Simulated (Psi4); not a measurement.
**Property calculation, with input and output: SnNH₅**

SnNH₅ (Sn(NH2)H3), computed with PBE0/def2-TZVPP, RKS, core potentials def2 (Psi4 1.11).

The geometry comes from this level: GFN2-xTB.

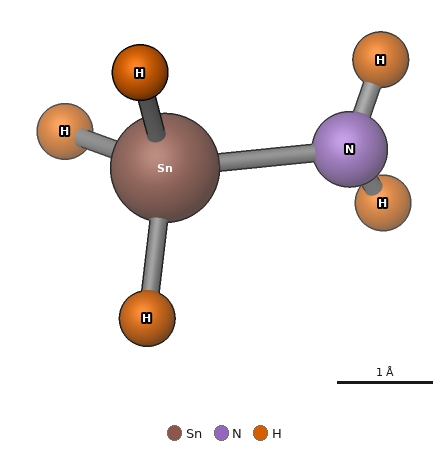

The structure (ball-and-stick view, seen at a tilt). Sticks mark near contacts.

Input (h5nsn.dat):
```
memory 1.6 GB

molecule system {
  0 1
  Sn    -0.002930     0.001590    -0.763630
  N      0.111900     0.224860     1.218650
  H      0.691400    -0.443590     1.706560
  H     -0.767260     0.270880     1.712930
  H      1.563610    -0.007840    -1.282300
  H     -0.813190     1.336030    -1.296130
  H     -0.783530    -1.381930    -1.296080
  symmetry c1
}

set basis def2-TZVPP
set reference rks
set puream true
set scf_type df
set dft_radial_points 99
set dft_spherical_points 590

e_tot, wfn = energy("pbe0", return_wfn=True)
oeprop(wfn, "DIPOLE", "QUADRUPOLE", "MULLIKEN_CHARGES", "LOWDIN_CHARGES")
print_variables()
```

Machine: 1 thread of Intel Xeon @ 2.50GHz (Skylake/Cascade Lake), 64 GiB of memory available, shared host.

Run as:
```bash
psi4 -i h5nsn.dat -o h5nsn.out -n 1
```

Log:
```
Psi4 1.11 release

   => Loading Basis Set <=

    Name: DEF2-TZVPP
    Role: ORBITAL
    Keyword: BASIS

    !!!  WARNING: ECP capability is in beta. Please check occupations closely.  !!!

         ---------------------------------------------------------
                                   SCF
                              RKS Reference
                        1 Threads,   1525 MiB Core
         ---------------------------------------------------------

  ==> Geometry <==

    Molecular point group: c1
    Full point group: C1

    Geometry (in Angstrom), charge = 0, multiplicity = 1:

       Center              X                  Y                   Z               Mass
    ------------   -----------------  -----------------  -----------------  -----------------
         SN          -0.010888635470    -0.020801357441    -0.224172114600   119.902201630000
         N            0.103941364530     0.202468642559     1.758107885400    14.003074004430
         H            0.683441364530    -0.465981357441     2.246017885400     1.007825032230
         H           -0.775218635470     0.248488642559     2.252387885400     1.007825032230
         H            1.555651364530    -0.030231357441    -0.742842114600     1.007825032230
         H           -0.821148635470     1.313638642559    -0.756672114600     1.007825032230
         H           -0.791488635470    -1.404321357441    -0.756622114600     1.007825032230

  Running in c1 symmetry.

  Rotational constants: A =      1.86549  B =      0.25637  C =      0.25201 [cm^-1]
  Rotational constants: A =  55926.12358  B =   7685.72872  C =   7555.21388 [MHz]
  Nuclear repulsion =   83.690365640723101

  Charge       = 0
  Multiplicity = 1
  Electrons    = 34
  Nalpha       = 17
  Nbeta        = 17

  ==> Algorithm <==

  SCF Algorithm Type is DF.
  DIIS enabled.
  MOM disabled.
  Fractional occupation disabled.
  Guess Type is SAD.
  Energy threshold   = 1.00e-06
  Density threshold  = 1.00e-06
  Integral threshold = 1.00e-12

  ==> Primary Basis <==

  Basis Set: DEF2-TZVPP
    Blend: DEF2-TZVPP
    Number of shells: 57
    Number of basis functions: 151
    Number of Cartesian functions: 170
    Spherical Harmonics?: true
    Max angular momentum: 3

  Core potential: DEF2-TZVPP
    Number of shells: 4
    Number of ECP primitives: 18
    Number of ECP core electrons: 28
    Max angular momentum: 3

  ==> DFT Potential <==

   => LibXC <=

    Version 7.1.2

   => Composite Functional: PBE0 <=

    PBE0 Hyb-GGA Exchange-Correlation Functional

    Deriv               =              1
    GGA                 =           TRUE
    Meta                =          FALSE

    Exchange Hybrid     =           TRUE
    MP2 Hybrid          =          FALSE

   => Exchange Functionals <=

    0.7500   Perdew, Burke & Ernzerhof

   => Exact (HF) Exchange <=

    0.2500               HF

   => Correlation Functionals <=

    1.0000   Perdew, Burke & Ernzerhof

   => LibXC Density Thresholds  <==

    XC_HYB_GGA_XC_PBEH:  1.00E-15

   => Molecular Quadrature <=

    Radial Scheme          =       TREUTLER
    Pruning Scheme         =           NONE
    Nuclear Scheme         =       TREUTLER

    Blocking Scheme        =         OCTREE
    BS radius alpha        =              1
    Pruning alpha          =              1
    Radial Points          =             99
    Spherical Points       =            590
    Total Points           =         391148
    Total Blocks           =           2853
    Max Points             =            256
    Max Functions          =            151
    Weights Tolerance      =       1.00E-15

   => Loading Basis Set <=

    Name: (DEF2-TZVPP AUX)
    Role: JKFIT
    Keyword: DF_BASIS_SCF

  ==> Integral Setup <==

  DFHelper Memory: AOs need 0.072 GiB; user supplied 0.072 GiB.
  SCF_SUBTYPE=INCORE selected. In-core MEM_DF algorithm will be used.
  Using in-core AOs.

  ==> MemDFJK: Density-Fitted J/K Matrices <==

    J tasked:                   Yes
    K tasked:                   Yes
    wK tasked:                   No
    Memory [MiB]:                73
    Algorithm:                 Core
    Schwarz Cutoff:           1E-12
    Mask sparsity (%):       0.8684
    Fitting Condition:        1E-10

   => Auxiliary Basis Set <=

  Basis Set: (DEF2-TZVPP AUX)
    Blend: DEF2-UNIVERSAL-JKFIT
    Number of shells: 101
    Number of basis functions: 385
    Number of Cartesian functions: 502
    Spherical Harmonics?: true
    Max angular momentum: 5

  Cached 50.0% of DFT collocation blocks in 0.632 [GiB].

  Minimum eigenvalue in the overlap matrix is 1.0899970593E-03.
  Reciprocal condition number of the overlap matrix is 1.6803830884E-04.
    Using symmetric orthogonalization.

  ==> Pre-Iterations <==

  SCF Guess: Superposition of Atomic Densities via on-the-fly atomic UHF (no occupation information).

 WARNING: Atomic UHF is not converging! Try casting from a smaller basis or call Rob at CCMST.
   -------------------------
    Irrep   Nso     Nmo
   -------------------------
     A        151     151
   -------------------------
    Total     151     151
   -------------------------

  ==> Iterations <==

                           Total Energy        Delta E     RMS |[F,P]|

   @DF-RKS iter SAD:  -270.57255001696961   -2.70573e+02   0.00000e+00
   @DF-RKS iter   1:  -271.58781568228267   -1.01527e+00   6.46133e-03 ADIIS/DIIS
   @DF-RKS iter   2:  -271.00084979303080    5.86966e-01   9.26280e-03 ADIIS/DIIS
   @DF-RKS iter   3:  -271.97206619922321   -9.71216e-01   1.48318e-03 ADIIS/DIIS
   @DF-RKS iter   4:  -271.99260548559624   -2.05393e-02   4.98125e-04 ADIIS/DIIS
   @DF-RKS iter   5:  -271.99429498929277   -1.68950e-03   6.60364e-05 DIIS
   @DF-RKS iter   6:  -271.99432960590121   -3.46166e-05   1.98260e-05 DIIS
   @DF-RKS iter   7:  -271.99433291841206   -3.31251e-06   2.71813e-06 DIIS
   @DF-RKS iter   8:  -271.99433300477961   -8.63675e-08   4.85983e-07 DIIS
  Energy and wave function converged.

  ==> Post-Iterations <==

   Electrons on quadrature grid:
      Ntotal   =   33.9999999040 ; deviation = -9.598e-08

    Orbital Energies [Eh]
    ---------------------

    Doubly Occupied:

       1A    -14.355452     2A     -5.135112     3A     -3.467964
       4A     -3.467750     5A     -3.466867     6A     -1.041384
       7A     -1.036809     8A     -1.035487     9A     -1.030519
      10A     -1.030215    11A     -0.843531    12A     -0.534883
      13A     -0.480567    14A     -0.376237    15A     -0.337346
      16A     -0.336167    17A     -0.261995

    Virtual:

      18A     -0.004068    19A      0.045218    20A      0.045307
      21A      0.058187    22A      0.080671    23A      0.095879
      24A      0.105523    25A      0.137277    26A      0.156688
      27A      0.187880    28A      0.194802    29A      0.235970
      30A      0.290767    31A      0.297166    32A      0.328690
      33A      0.377106    34A      0.379931    35A      0.402900
      36A      0.424467    37A      0.473112    38A      0.481520
      39A      0.510840    40A      0.548304    41A      0.567877
      42A      0.578812    43A      0.587854    44A      0.600893
      45A      0.671455    46A      0.673844    47A      0.690471
      48A      0.801762    49A      0.837296    50A      0.886055
      51A      0.918421    52A      0.963991    53A      0.967618
      54A      0.974760    55A      0.990317    56A      1.003193
      57A      1.011674    58A      1.022148    59A      1.035951
      60A      1.094199    61A      1.105548    62A      1.124790
      63A      1.138903    64A      1.159041    65A      1.166876
      66A      1.198669    67A      1.263790    68A      1.283889
      69A      1.428122    70A      1.530248    71A      1.557336
      72A      1.592798    73A      1.604408    74A      1.658282
      75A      1.768769    76A      1.775051    77A      2.160175
      78A      2.194884    79A      2.205074    80A      2.206920
      81A      2.373191    82A      2.384160    83A      2.395822
      84A      2.423889    85A      2.438250    86A      2.454142
      87A      2.544498    88A      2.623117    89A      2.731967
      90A      2.762886    91A      2.858644    92A      2.981602
      93A      3.150427    94A      3.174601    95A      3.183460
      96A      3.192732    97A      3.238528    98A      3.256329
      99A      3.284734   100A      3.295024   101A      3.329870
     102A      3.350593   103A      3.417496   104A      3.431337
     105A      3.447490   106A      3.484206   107A      3.494342
     108A      3.501160   109A      3.524098   110A      3.606428
     111A      3.622732   112A      3.691154   113A      3.769171
     114A      3.784900   115A      3.823278   116A      3.833038
     117A      3.848054   118A      3.894646   119A      3.908052
     120A      3.929129   121A      3.945724   122A      4.011961
     123A      4.033758   124A      4.062003   125A      4.081879
     126A      4.105032   127A      4.157441   128A      4.303396
     129A      4.429656   130A      4.515704   131A      4.583642
     132A      4.645587   133A      4.664703   134A      4.742881
     135A      4.795946   136A      4.841807   137A      5.048467
     138A      5.470824   139A      5.511935   140A      5.518564
     141A      5.684929   142A      5.742123   143A      5.996536
     144A      6.470001   145A      6.479118   146A     32.390632
     147A     36.824276   148A     37.188436   149A     37.237410
     150A     37.263224   151A    113.789186

    Final Occupation by Irrep:
              A
    DOCC [    17 ]
    NA   [    17 ]
    NB   [    17 ]

  @DF-RKS Final Energy:  -271.99433300477961

   => Energetics <=

    Nuclear Repulsion Energy =             83.6903656407231011
    One-Electron Energy =                -620.5418560628467048
    Two-Electron Energy =                 285.2832923700084393
    DFT Exchange-Correlation Energy =     -20.4261349526645084
    Empirical Dispersion Energy =           0.0000000000000000
    VV10 Nonlocal Energy =                  0.0000000000000000
    Total Energy =                       -271.9943330047796053

Computation Completed

Properties will be evaluated at   0.000000,   0.000000,   0.000000 [a0]

Properties computed using the SCF density matrix

 Multipole Moments:

 ------------------------------------------------------------------------------------
     Multipole            Electronic (a.u.)      Nuclear  (a.u.)        Total (a.u.)
 ------------------------------------------------------------------------------------

 L = 1.  Multiply by 2.5417464519 to convert [e a0] to [Debye]
 Dipole X            :         -0.8137830            0.6411395           -0.1726435
 Dipole Y            :         -1.5272955            1.1739807           -0.3533148
 Dipole Z            :        -18.0678334           18.1739461            0.1061127
 Magnitude           :                                                    0.4073046

 ------------------------------------------------------------------------------------

	total time  =         22 seconds =       0.37 minutes

Properties will be evaluated at   0.000000,   0.000000,   0.000000 [a0]
OEProp: No title given, name of density matrix used for the following properties is 'SCF density'

 Multipole Moments:

 ------------------------------------------------------------------------------------
     Multipole            Electronic (a.u.)      Nuclear  (a.u.)        Total (a.u.)
 ------------------------------------------------------------------------------------

 L = 1.  Multiply by 2.5417464519 to convert [e a0] to [Debye]
 Dipole X            :         -0.8137830            0.6411395           -0.1726435
 Dipole Y            :         -1.5272955            1.1739807           -0.3533148
 Dipole Z            :        -18.0678334           18.1739461            0.1061127
 Magnitude           :                                                    0.4073046

 L = 2.  Multiply by 1.3450342976 to convert [e a0^2] to [Debye ang]
 Quadrupole XX       :        -42.0659345           17.3806638          -24.6852707
 Quadrupole XY       :          0.2867340           -1.3320949           -1.0453609
 Quadrupole XZ       :         -5.1690371            4.2367276           -0.9323096
 Quadrupole YY       :        -41.5367668           15.2628679          -26.2738989
 Quadrupole YZ       :         -9.6998202            7.8506797           -1.8491405
 Quadrupole ZZ       :       -147.2791693          123.4048017          -23.8743676
 Traceless XX        :         34.8946891          -34.6354473            0.2592417
 Traceless YY        :         35.4238567          -36.7532433           -1.3293865
 Traceless ZZ        :        -70.3185458           71.3886906            1.0701448

 ------------------------------------------------------------------------------------
  Mulliken Charges: (a.u.)
   Center  Symbol    Alpha    Beta     Spin     Total
       1    SN    10.64984 10.64984  0.00000  0.70032
       2     N     3.79312  3.79312  0.00000 -0.58624
       3     H     0.42609  0.42609  0.00000  0.14782
       4     H     0.42656  0.42656  0.00000  0.14687
       5     H     0.56550  0.56550  0.00000 -0.13101
       6     H     0.56567  0.56567  0.00000 -0.13133
       7     H     0.57322  0.57322  0.00000 -0.14644

   Total alpha = 17.00000, Total beta = 17.00000, Total charge =  0.00000

  Lowdin Charges: (a.u.)
   Center  Symbol    Alpha    Beta     Spin     Total
       1    SN    10.68675 10.68675  0.00000  0.62650
       2     N     3.50500  3.50500  0.00000 -0.01001
       3     H     0.54165  0.54165  0.00000 -0.08330
       4     H     0.54214  0.54214  0.00000 -0.08428
       5     H     0.57367  0.57367  0.00000 -0.14733
       6     H     0.57386  0.57386  0.00000 -0.14772
       7     H     0.57693  0.57693  0.00000 -0.15387

  Total alpha = 17.00000, Total beta = 17.00000, Total charge = -0.00000

  Variable Map:
  ----------------------------------------------------------------------------
  "CURRENT ENERGY"              =>    -271.994333004780
  "CURRENT REFERENCE ENERGY"    =>    -271.994333004780
  "DD SOLVATION ENERGY"         =>       0.000000000000
  "DFT FUNCTIONAL TOTAL ENERGY" =>    -271.994333004780
  "DFT TOTAL ENERGY"            =>    -271.994333004780
  "DFT VV10 ENERGY"             =>       0.000000000000
  "DFT XC ENERGY"               =>     -20.426134952665
  "GRID ELECTRONS ALPHA"        =>      16.999999952010
  "GRID ELECTRONS BETA"         =>      16.999999952010
  "GRID ELECTRONS TOTAL"        =>      33.999999904020
  "NUCLEAR REPULSION ENERGY"    =>      83.690365640723
  "ONE-ELECTRON ENERGY"         =>    -620.541856062847
  "PCM POLARIZATION ENERGY"     =>       0.000000000000
  "PE ENERGY"                   =>       0.000000000000
  "SCF ITERATION ENERGY"        =>    -271.994333004780
  "SCF ITERATIONS"              =>       8.000000000000
  "SCF TOTAL ENERGY"            =>    -271.994333004780
  "TWO-ELECTRON ENERGY"         =>     285.283292370008
  "XC GRID RADIAL POINTS"       =>      99.000000000000
  "XC GRID SPHERICAL POINTS"    =>     590.000000000000
  "XC GRID TOTAL POINTS"        =>  391148.000000000000

  Array Variable Map:
  ----------------------------------------------------------------------------
  "CURRENT DIPOLE"              =>      -0.172643490806 ... 0.106112731348 1 by 3
  "DIPOLE"                      =>      -0.172643490806 ... 0.106112731348 1 by 3
  "QUADRUPOLE"                  =>     -24.685270676485 ... -23.874367640442 1 by 6
  "SCF DIPOLE"                  =>      -0.172643490806 ... 0.106112731348 1 by 3
  "SCF TOTAL ENERGIES"          =>    -270.572550016970 ... -271.994333004780 1 by 9

    Psi4 run time: 0:00:22.82
```

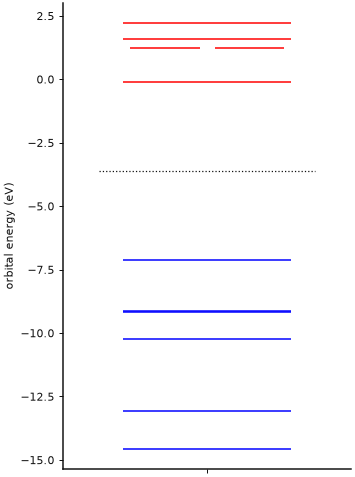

Orbital energies near the frontier; the dotted line parts filled from empty levels, and levels within 0.02 eV of each other stand side by side. Highest filled −7.13 eV, lowest empty −0.11 eV, 7.02 eV apart.

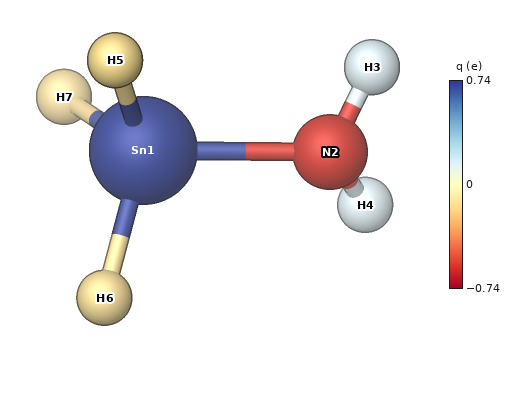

Mulliken charges, as the colour of each atom (ball-and-stick view, seen at a tilt; atoms are numbered from 1 in the order of the input). By element: Sn +0.70, N −0.59 and H −0.15 to +0.15 e.

Summary:

| quantity | value |
| --- | --- |
| outcome | converged |
| total energy | −271.994333 hartree |
| basis functions | 151 |
| HOMO | −7.13 eV |
| LUMO | −0.11 eV |
| dipole moment | 1.04 D |
| wall time | 24 s |
| peak memory | 0.95 GiB |
